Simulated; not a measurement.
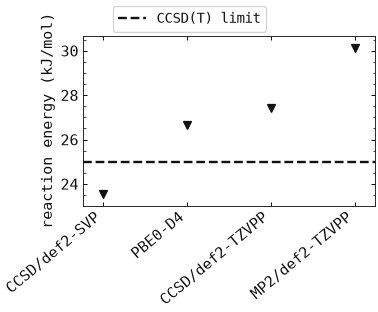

Electronic reaction energy of ZnNH₃S ([NH2][Zn][SH]) + AlNH₄O ([NH2][AlH][OH]) → ZnH₂SO ([OH][Zn][SH]) + AlN₂H₅ ([NH2][AlH][NH2]) (SMILES in brackets) at several levels (functionals in def2-TZVPP unless a basis is named), isolated molecules at PBE0-D4 triple-zeta geometries, minima by their frequencies, no zero-point or thermal terms. The line is frozen-core CCSD(T) at the basis limit (MP2 extrapolated from triple and quadruple zeta, plus CCSD(T) less MP2 in a smaller set). Choice of cores on heavy atoms: Zn/Cu 3s3p. The distance of CCSD/def2-SVP, CCSD/def2-TZVPP and MP2/def2-TZVPP to the limit includes basis error.

**What range do the values span, the line included?**

From 23.5 kJ/mol (CCSD/def2-SVP) to 30.1 kJ/mol (MP2/def2-TZVPP).

**What do zero-point energy and temperature add?**

Zero-point change −0.4 kJ/mol; at 298.15 K and 1 bar the CCSD(T) limit plus thermal terms gives an enthalpy of reaction of 24.9 and a free energy of 26.1 kJ/mol (harmonic PBE0-D4 modes, ideal gas).

Known limits of this run: no scalar relativity up to krypton.
